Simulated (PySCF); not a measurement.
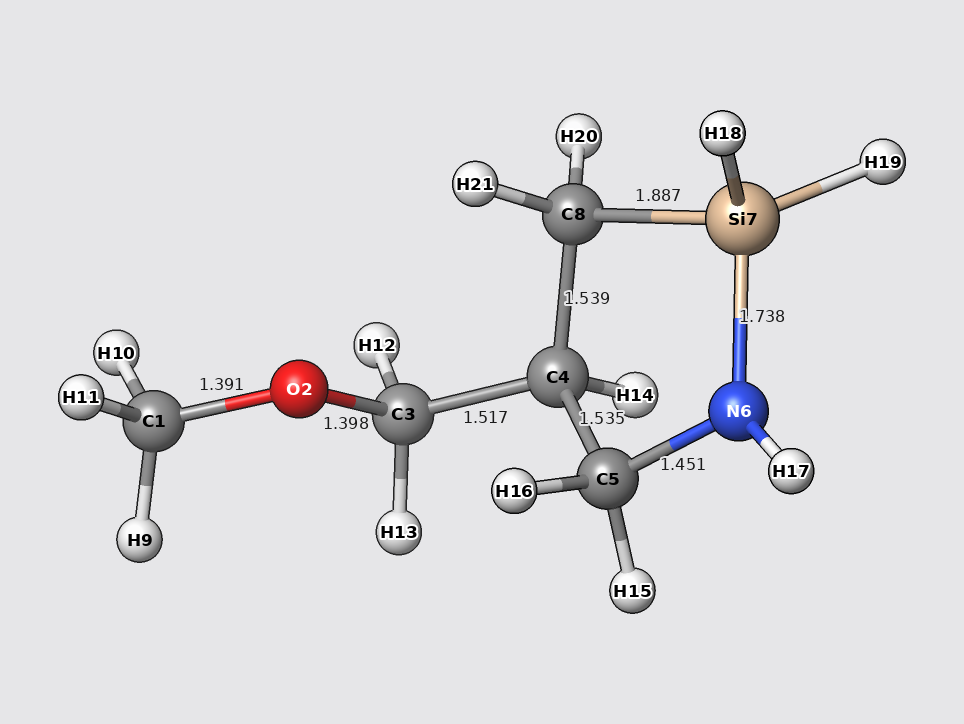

The numbers beside the sticks are distances in Å. Sticks don't show bond order. Computed geometry: PBE0-D3(BJ)/def2-SVP optimisation. No frequency run is at hand to confirm it as a minimum.

### Assign a bond order to each marked bond.

C1–O2 single; O2–C3 single; C3–C4 single; C4–C5 single; C4–C8 single; C5–N6 single; N6–Si7 single; Si7–C8 single.

### Give the structure as SMILES.

COC[C@@H]1CN[SiH2]C1

Time and hardware: the PBE0-D3(BJ)/def2-SVP geometry optimisation behind this took 4.3 min of wall time on one thread of AMD EPYC. Shared host.
